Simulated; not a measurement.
# Offsets and T(E) for SrO/LiCl, part 2 of 6

Aim: the band alignment of SrO/LiCl and what a thin layer of the second crystal passes. The lead is SrO rock salt(001) and the layer set into it LiCl rock salt(001), on a common net of side 3.642 Å (-0.9 % and +0.0 % against typed lattice constants near PBE's). Layer spacings come from each crystal relaxed along the normal on that net, and the joins take the mean spacing. The first steps treat the bulk crystals alone. LDA has lattice constants of its own, so the true strain differs.

LDA DFT, plane waves, PAW files (the session's first sound run).

So far. Step 3 (The bulk crystal and its band edges, strain 0.0001 …): The searched edges give 6.20 eV, as on the mesh.

## 4. Relaxing along the normal, strain -0.0095, crystal SrO rock salt(001)

System of this step: SrO. Symmetry: I4/mmm, No. 139, tetragonal system. Conventional cell: a = 3.642 Å, b = 3.642 Å, c = 5.235 Å, α = 90.00°, β = 90.00°, γ = 90.00°. O has 6 Sr at 2.58 to 2.62 Å nearest. Sr has 6 O at 2.58 to 2.62 Å nearest. Farther neighbours and most contacts between anions are not listed.

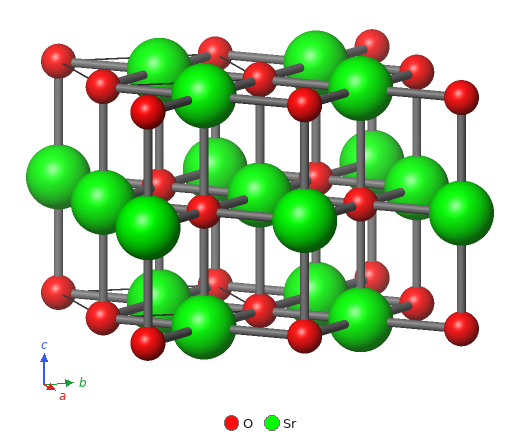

The cell of this step (oxygen red, strontium green). 2×2×1 cells are drawn. Some periodic images of atoms are drawn too.

The crystal is held to the common net and relaxed along the normal.

Contents of input.yaml:

```yaml
crystal:
  lattice:
    - [3.642, 0.0, 0.0]
    - [0.0, 3.642, 0.0]
    - [0.0, 0.0, 5.2346039441]
  atoms:
    - { symbol: O, position: [0.0, 0.0, 0.0] }
    - { symbol: Sr, position: [0.5, 0.5, 0.0] }
    - { symbol: O, position: [0.5, 0.5, 0.5] }
    - { symbol: Sr, position: [0.0, 0.0, 0.5] }
kpoints:
  mp_grid: { grid: [6, 6, 6] }
scf:
  occupations: { method: fixed }
  max_iter: 120
hamiltonian:
  xc: lda
output: {}
relax:
  f_tol: 0.01
  max_steps: 40
  cell: { fix: [a, b, angles] }
```

On the command line:

```console
> dft run input.yaml --threads 4 --pin off --max-ram 10240MiB --backend cpu --events-out ev --progress --plain --runs-dir out
```

Numbers of over 12 decimals in the logs are rounded to 6 here.

The program printed:

```text
[...]
Crystal: 4 atoms, lattice volume = 69.433 Å³
Basis set: ecut = 420 eV, 1353 PW (Γ)
Bands: 20, of which v1, the nominal top of the filled ones, is band 16 counted from 1 (15 counted from 0)
Symmetry: 32 space group operations
[...]
k-points: 40 of 216
[...]
SCF iter   1: F=—  HF=-8005.607378 eV  |F-HF|=—  |Δ(HF+E_count)|=         —  Δρ=1.62e-2  dr2=1.86e-1  ethr=1.77e-3  ⟨swp⟩=5.3  Hψ=3946  notcnv=0  defer=49
[...]
SCF iter   7: F=-8005.564687 eV  HF=-8005.564687 eV  |F-HF|=2.00e-10  |Δ(HF+E_count)|=   4.70e-8  Δρ=9.80e-7  dr2=2.62e-10  ethr=3.13e-10  ⟨swp⟩=5.0  Hψ=3084  notcnv=0
SCF 1 converged in 7 iterations: F = -8005.564687 eV  dr2 = 2.62e-10
[...]
relax step   1: F+E_penalty+E_count = -8005.56468715 eV  Δ(F+E_penalty+E_count) = +0.000e0 eV  max|allowed force component| = 1.922e-30 eV/Å  Δτ_max = 0.0000 Å  P = -5.946 GPa  Ω = 69.433 Å³  fix = [a, b, alpha, beta, gamma]  reactions: a -5.400, b -5.400 GPa  (7 SCF iters, dr2 threshold 1.00e-7 eV, accepted)
Crystal: 4 atoms, lattice volume = 66.048 Å³
Basis set: ecut = 420 eV, 1289 PW (Γ)
[...]
SCF iter   6: F=-8005.635955 eV  HF=-8005.635955 eV  |F-HF|=2.16e-8  |Δ(HF+E_count)|=   9.53e-9  Δρ=6.01e-6  dr2=2.65e-8  ethr=8.30e-10  ⟨swp⟩=3.0  Hψ=3465  notcnv=0
SCF 2 converged in 6 iterations: F = -8005.635955 eV  dr2 = 2.65e-8
relax step   2: F+E_penalty+E_count = -8005.63595469 eV  Δ(F+E_penalty+E_count) = -7.127e-2 eV  max|allowed force component| = 8.419e-30 eV/Å  Δτ_max = 0.0000 Å  P = -1.247 GPa  Ω = 66.048 Å³  energy of the carried Pulay correction = +1.066e-2 eV  fix = [a, b, alpha, beta, gamma]  reactions: a -3.012, b -3.012 GPa  (6 SCF iters, dr2 threshold 4.00e-7 eV, accepted)
Crystal: 4 atoms, lattice volume = 66.877 Å³
Basis set: ecut = 420 eV, 1297 PW (Γ)
[...]
SCF iter   5: F=-8005.637538 eV  HF=-8005.637538 eV  |F-HF|=2.71e-9  |Δ(HF+E_count)|=   2.14e-7  Δρ=1.07e-5  dr2=3.14e-8  ethr=1.25e-9  ⟨swp⟩=5.0  Hψ=3326  notcnv=0
SCF 3 converged in 5 iterations: F = -8005.637538 eV  dr2 = 3.14e-8
relax step   3: F+E_penalty+E_count = -8005.63753814 eV  Δ(F+E_penalty+E_count) = -1.583e-3 eV  max|allowed force component| = 5.978e-30 eV/Å  Δτ_max = 0.0000 Å  P = -2.620 GPa  Ω = 66.877 Å³  energy of the carried Pulay correction = +8.000e-3 eV  fix = [a, b, alpha, beta, gamma]  reactions: a -3.643, b -3.643 GPa  (5 SCF iters, dr2 threshold 4.00e-7 eV, accepted)
[...]
relax step   4: F+E_penalty+E_count = -8005.63838364 eV  Δ(F+E_penalty+E_count) = -8.455e-4 eV  max|allowed force component| = 4.259e-30 eV/Å  Δτ_max = 0.0000 Å  P = -2.358 GPa  Ω = 66.711 Å³  energy of the carried Pulay correction = +8.530e-3 eV  fix = [a, b, alpha, beta, gamma]  reactions: a -3.520, b -3.520 GPa  (4 SCF iters, dr2 threshold 4.00e-7 eV, accepted)
[...]
relax step   5: F+E_penalty+E_count = -8005.63206857 eV  Δ(F+E_penalty+E_count) = +6.315e-3 eV  max|allowed force component| = 3.069e-30 eV/Å  Δτ_max = 0.0000 Å  P = -2.513 GPa  Ω = 66.711 Å³  fix = [a, b, alpha, beta, gamma]  reactions: a -3.626, b -3.626 GPa  stress off target by 2.86e-1 GPa on what of the cell is left free  SCF on the basis re-selected at this cell (its energy is not comparable with the rows above)  (6 SCF iters)
[...]
relax step   6: F+E_penalty+E_count = -8005.63242256 eV  Δ(F+E_penalty+E_count) = -3.540e-4 eV  max|allowed force component| = 4.164e-29 eV/Å  Δτ_max = 0.0000 Å  P = -2.376 GPa  Ω = 66.626 Å³  energy of the carried Pulay correction = +2.775e-4 eV  fix = [a, b, alpha, beta, gamma]  reactions: a -3.564, b -3.564 GPa  (4 SCF iters, dr2 threshold 2.04e-7 eV, accepted)
[...]
SCF iter   1: F=—  HF=-8005.632167 eV  |F-HF|=—  |Δ(HF+E_count)|=         —  Δρ=1.44e-5  dr2=2.87e-8  ethr=8.95e-7  ⟨swp⟩=3.0  Hψ=6183  notcnv=0  defer=80
eigensolver tolerance schedule: the retry pair's looser diagonalisation over-reported the residual by 9968.44 of it (diagonalisation noise at an unbounded share of the residual, at the tolerance the schedule requests for it); recorded, not acted on — ethr = c·dr2/N_el stays at c = 1.0e-1
[...]
SCF iter   2: F=—  HF=-8005.632169 eV  |F-HF|=—  |Δ(HF+E_count)|=   2.12e-6  Δρ=6.65e-6  dr2=1.38e-8  ethr=8.98e-11  ⟨swp⟩=3.5  Hψ=2067  notcnv=0  defer=73
[...]
SCF iter   5: F=-8005.632169 eV  HF=-8005.632169 eV  |F-HF|=1.82e-12  |Δ(HF+E_count)|=  9.64e-11  Δρ=1.52e-7  dr2=4.43e-12  ethr=1.00e-12  ⟨swp⟩=4.9  Hψ=2954  notcnv=0
SCF 7 converged in 5 iterations: F = -8005.632169 eV  dr2 = 4.43e-12
relax step   7: F+E_penalty+E_count = -8005.63216938 eV  Δ(F+E_penalty+E_count) = +2.532e-4 eV  max|allowed force component| = 4.626e-29 eV/Å  Δτ_max = 0.0000 Å  P = -2.380 GPa  Ω = 66.626 Å³  fix = [a, b, alpha, beta, gamma]  reactions: a -3.565, b -3.565 GPa  stress off target by 1.13e-2 GPa on what of the cell is left free  SCF on the basis re-selected at this cell (its energy is not comparable with the rows above)  (5 SCF iters)
[...]
SCF converged after 5 iterations
Free energy (F): -8005.632169 eV
[...]
Internal energy: -8005.632169 eV  (E = F + TS)
E sigma→0 (E₀):  -8005.632169 eV
Fermi energy:    7.811048 eV
[...]
--- Stress (GPa, compression-positive) ---
       -3.564827      -0.000000      -0.000000
       -0.000000      -3.564827       0.000000
       -0.000000       0.000000      -0.011337
  P = ⅓ Tr σ = -2.3803 GPa (-23.803 kbar)
--- Relaxed structure (5 steps of the walk, 5 accepted, 2 SCFs on fresh bases) ---
[...]
cell:  # Å, volume = 66.6259 Å³
    - [3.642, 0, 0.0]
    - [0, 3.642, 0.0]
    - [0.0, 0.0, 5.023001]
  atoms:
    - { symbol: O, position: [0, 0, 0.0] }
    - { symbol: Sr, position: [0.5, 0.5, 0.0] }
    - { symbol: O, position: [0.5, 0.5, 0.500000] }
    - { symbol: Sr, position: [0, 0, 0.500000] }
```

The job ended after 4.8 s (4 threads of Arm Neoverse V1, shared host; peak memory 0.35 GiB).

Step by step:

```tsv
step	energy less that of the first step (eV)	largest force component (eV/Å)	pressure (GPa)	volume (Å³)
1	0.0000	0.0000	-5.95	69.43
2	-0.0713	0.0000	-1.25	66.05
3	-0.0729	0.0000	-2.62	66.88
4	-0.0737	0.0000	-2.36	66.71
5*	-0.0674	0.0000	-2.51	66.71
6	-0.0677	0.0000	-2.38	66.63
7*	-0.0675	0.0000	-2.38	66.63
```

Relaxation steps marked * repeat the geometry before them on a plane-wave basis chosen anew for their cell, so energy and pressure can jump there.

Forces are held to the 32 operations that the run works with; a distortion that breaks them can't arise in this run.

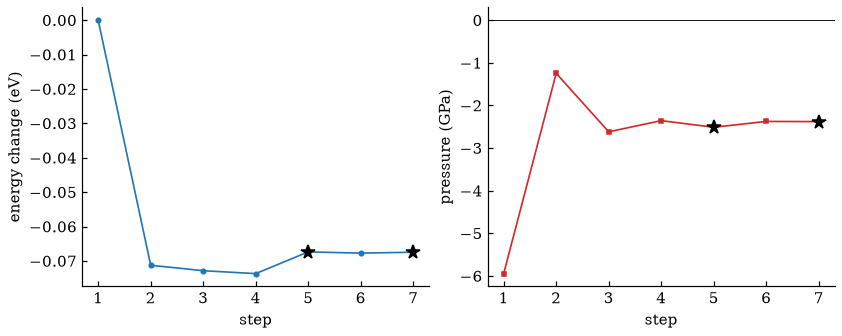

Energy and pressure along the relaxation. Stars mark steps on a basis chosen anew.

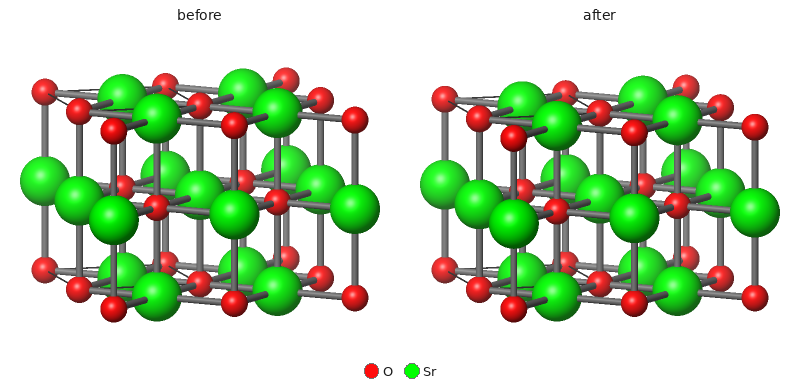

The structure before and after the relaxation, drawn at the same scale.

```tsv
conventional cell, symmetrised	before	after	change
a (Å)	3.642	3.642	+0.0 %
b (Å)	3.642	3.642	+0.0 %
c (Å)	5.235	5.023	-4.0 %
volume (Å³/atom)	17.36	16.66	-4.0 %
```

The relaxed structure:

```cif
data_structure
_symmetry_space_group_name_H-M 'P 1'
_symmetry_Int_Tables_number 1
_cell_length_a 3.6420
_cell_length_b 3.6420
_cell_length_c 5.0230
_cell_angle_alpha 90.000
_cell_angle_beta 90.000
_cell_angle_gamma 90.000
_cell_volume 66.63
loop_
_atom_site_label
_atom_site_type_symbol
_atom_site_fract_x
_atom_site_fract_y
_atom_site_fract_z
_atom_site_occupancy
O1 O 0.00000 0.00000 0.00000 1
Sr2 Sr 0.50000 0.50000 0.00000 1
O3 O 0.50000 0.50000 0.50000 1
Sr4 Sr 0.00000 0.00000 0.50000 1
```

This step gave:

```yaml
free_energy: -8005.6322 eV
fermi_energy: 7.811 eV
pressure: -2.380 GPa
```

## 5. Band edges, strain -0.0095, crystal SrO rock salt(001)

The band edges of the next crystal.

Contents of input.yaml:

```yaml
crystal:
  lattice:
    - [3.642, 0.0, 0.0]
    - [0.0, 3.642, 0.0]
    - [0.0, 0.0, 5.0230014214]
  atoms:
    - { symbol: O, position: [0.0, 0.0, 0.0] }
    - { symbol: Sr, position: [0.5, 0.5, 0.0] }
    - { symbol: O, position: [0.5, 0.5, 0.5] }
    - { symbol: Sr, position: [0.0, 0.0, 0.5] }
kpoints:
  mp_grid: { grid: [8, 8, 6] }
  band_path: { path: [VBM, CBM], npoints: 24 }
scf:
  occupations: { method: fixed }
  max_iter: 120
hamiltonian:
  xc: lda
output:
  eigenvalues: true
checkpoint:
  write: SrO.run
  compress: false
  write_wavefunctions: false
```

The program printed:

```text
[...]
Crystal: 4 atoms, lattice volume = 66.626 Å³
Basis set: ecut = 420 eV, 1297 PW (Γ)
Bands: 20, of which v1, the nominal top of the filled ones, is band 16 counted from 1 (15 counted from 0)
Symmetry: 32 space group operations
[...]
k-points: 60 of 384
[...]
SCF iter   1: F=—  HF=-8005.674129 eV  |F-HF|=—  |Δ(HF+E_count)|=         —  Δρ=1.63e-2  dr2=1.78e-1  ethr=1.77e-3  ⟨swp⟩=5.2  Hψ=5937  notcnv=0  defer=85
[...]
SCF iter   7: F=-8005.632206 eV  HF=-8005.632206 eV  |F-HF|=2.04e-9  |Δ(HF+E_count)|=   5.55e-8  Δρ=2.05e-6  dr2=2.30e-9  ethr=3.13e-10  ⟨swp⟩=6.9  Hψ=5331  notcnv=0
SCF 1 converged in 7 iterations: F = -8005.632206 eV  dr2 = 2.30e-9
[...]
SCF converged after 7 iterations
Free energy (F): -8005.632206 eV
[...]
Internal energy: -8005.632206 eV  (E = F + TS)
E sigma→0 (E₀):  -8005.632206 eV
Fermi energy:    7.810967 eV
[...]
--- Band table (eV; the first three rows and the last of 60) ---
  k-point 0: bands = [... 12 lower, 7.6461, 7.7084, 7.7084, 7.8110, 10.8239, 11.6789, 13.8908, 13.8908]
  k-point 1: bands = [... 12 lower, 7.6228, 7.6228, 7.6674, 7.6674, 10.9626, 12.0516, 13.6904, 14.2195]
  k-point 2: bands = [... 12 lower, 7.5763, 7.5763, 7.5911, 7.5911, 11.3720, 12.7758, 12.8598, 14.5061]
  k-point 59: bands = [... 12 lower, 7.2712, 7.2712, 7.2712, 7.2712, 13.8585, 13.8585, 13.8585, 13.8585]
```

It took 2.9 s on 4 threads; peak memory 0.34 GiB.

Numbers from this step:

* gap on the k-mesh: 3.013 eV
* gap on path: 3.013 eV, by band count; negative where bands overlap

Levels at VBM (eV): -0.32, -0.16, -0.16, -0.10, -0.10, 0.00, 3.01, 3.87, 6.08, 6.08.

The searched edges give 3.01 eV, as on the mesh.

[end of part 2 of 6]

[Logs are printed without paths, hosts, clocks, repeated set-up lines and the standing remarks that a program may print on its own settings, such as how far it seeks lower states.]

[Hosts, paths, dates, database ids (printed as entryN), source tags and the programs' standing remarks are cut or masked in the printed files.]
